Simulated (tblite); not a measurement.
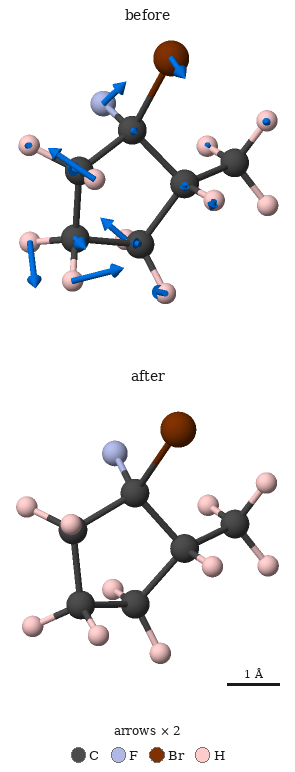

The structure of C6H10BrF before (top) and after (bottom) a relaxation, at one scale. The blue arrows give the displacements, 2 times their true length.

The picture is a ball-and-stick view, seen at a tilt.

These are results of GFN2-xTB geometry optimisation, gas phase (tblite 0.8.0), not measurements. 

Question: Summarise the run.

Answer: After 86 geometry steps the energy has fallen by 0.112 eV. An H atom moves most after the best rigid fit: 0.63 Å. Largest moves by element: H 0.63 Å, F 0.33 Å, Br 0.33 Å, C 0.22 Å. Among the contacts that change: Br–C 1.936 → 1.973 Å, C–C 1.518 → 1.538 Å, C–C 1.531 → 1.520 Å, C–H 1.106 → 1.095 Å. Among the angles between lasting bonds that change: F–C–Br 110.4° → 105.2°, C–C–C 111.3° → 115.2°, C–C–C 103.1° → 106.8°. Among other motions, torsion angles change about C–C by about 35°, C–C by about 30°, C–C by about 25°. Cost: 0.62 s on 1 thread of Arm Neoverse V1, with other jobs on the host.
